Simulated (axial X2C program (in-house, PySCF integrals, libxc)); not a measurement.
**Relativistic diatomic calculation for AcB**

AcB. The reference is closed-shell AcB; the roots are vertical excitation energies. The distance is the PBE0 minimum at charge 0. Computed at this level: EOM-EE-CCSD, two-component X2C with atomic mean-field Coulomb and Gaunt terms, Ac dyall-cv3z, B dyall-av3z (cores contracted) (axial X2C program (in-house, PySCF integrals, libxc)).

Summary:

- outcome: converged
- HF energy of the reference AcB: −25749.80068 hartree
- MP2 energy of the reference AcB: −25750.09639 hartree
- CCSD energy of the reference AcB (with the MP2 share of the virtual spinors left out of the coupled-cluster step): −25750.13640 hartree
- CCSD(T) energy of the reference AcB: −25750.15099 hartree
- T1 diagnostic (spinor form; for a closed shell √2 times the usual value): 0.062
- hardware: 1 thread of Arm Neoverse V2, 24 GiB of memory available, shared host
- wall time: 56 s
- peak memory: 0.91 GiB

The input:
```
{"zs": [89, 5], "q": 0, "bas": ["dyall-cv3z", "dyall-av3z"], "r0": 2.71, "eom": "ee", "thr": -2.0, "nmax": 88}
```

The line is the task of a batch: nuclear charges, charge, bases, a first guess of the distance and further settings. This report covers the levels named above. The log is that of the reference distance 2.489 Å.

Launched within a batch (the task file carries these settings):
```bash
python <driver script> task.json out
```

The program's output:
```
two-component X2C + atomic mean field  HF
basis functions 260  fitting functions 1256  grid points 5083
iter        total energy     max residual
   1     -25749.750752412     1.33e+00
   2     -25749.789557008     1.02e-02
   3     -25749.793887115     1.03e-01
   4     -25749.797404325     8.67e-02
   5     -25749.798684744     1.98e-02
   6     -25749.799755833     4.35e-02
   7     -25749.800068859     2.62e-02
   8     -25749.800314256     4.07e-03
   9     -25749.800435992     1.34e-02
  10     -25749.800566898     1.34e-02
  11     -25749.800637475     5.54e-03
  12     -25749.800668636     1.10e-03
  13     -25749.800675525     1.93e-03
  14     -25749.800676984     8.05e-04
  15     -25749.800677392     7.03e-05
  16     -25749.800677514     2.52e-04
  17     -25749.800677551     1.22e-04
  18     -25749.800677560     3.47e-06
  19     -25749.800677561     1.64e-05
  20     -25749.800677561     7.33e-06
  21     -25749.800677561     3.05e-07
converged
one-electron -35158.93264568  Coulomb 9795.44202204  exact exchange -453.81827829  xc functional 0.00000000  nuclear repulsion 94.60982678  atomic mean-field constant -27.10160241
correlated 14  virtual 346  natural virtual 88  E(MP2) -0.295714589  MP2 remainder -0.071521973
iter   CCSD correlation   residual
   1     -0.243256298   1.96e-01
   2     -0.257405018   1.08e-01
   3     -0.261338039   6.09e-02
   4     -0.262584505   3.96e-02
   5     -0.263595212   2.47e-02
   6     -0.263912647   1.40e-02
   7     -0.264026366   7.91e-03
   8     -0.264107322   5.54e-03
   9     -0.264097613   4.25e-03
  10     -0.264150951   3.20e-03
  11     -0.264147623   2.30e-03
  12     -0.264171082   1.70e-03
  13     -0.264178641   1.28e-03
  14     -0.264188709   9.64e-04
  15     -0.264194010   6.77e-04
  16     -0.264194964   4.51e-04
  17     -0.264195329   2.63e-04
  18     -0.264196226   1.65e-04
  19     -0.264197485   1.12e-04
  20     -0.264199038   7.56e-05
  21     -0.264199780   5.02e-05
  22     -0.264200261   3.35e-05
  23     -0.264200256   2.12e-05
  24     -0.264200188   1.27e-05
  25     -0.264200096   7.46e-06
  26     -0.264200057   4.32e-06
  27     -0.264200043   2.63e-06
(T) -0.014595286621545862  T1 0.0616  D1 0.1544  max T2 0.146
EOM-EE-CCSD roots
2*Omega      energy/Eh   energy/eV  one-particle weight
    0       0.00658511      0.1792      0.940
    0       0.01840618      0.5009      0.884
    0       0.01865126      0.5075      0.885
    0       0.03186167      0.8670      0.881
    0       0.04846998      1.3189      0.958
    2      -0.00290209     -0.0790      0.940
    2       0.01372423      0.3735      0.893
    2       0.02038832      0.5548      0.906
    2       0.02100457      0.5716      0.896
    4       0.01076759      0.2930      0.894
    4       0.01523434      0.4145      0.922
    4       0.04077566      1.1096      0.948
    6       0.05355031      1.4572      0.960
```

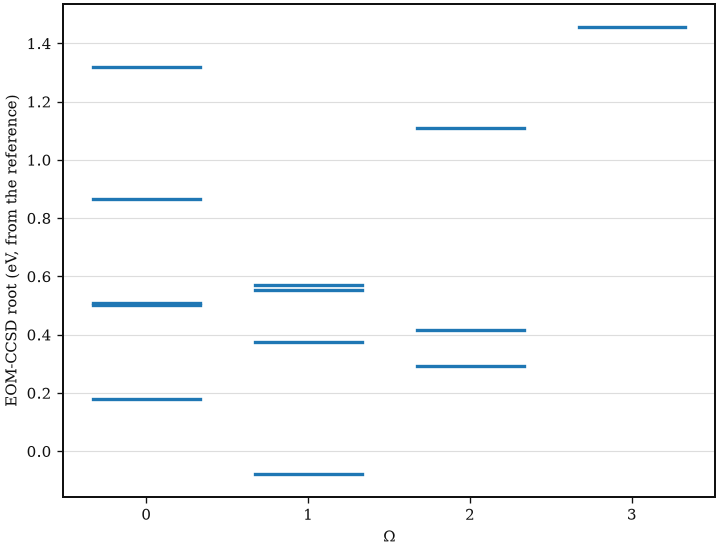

*EOM-CCSD roots by Ω at 2.49 Å.*

The lowest has Ω = 1 and lies at −0.079 eV, with one-particle weight 0.94.
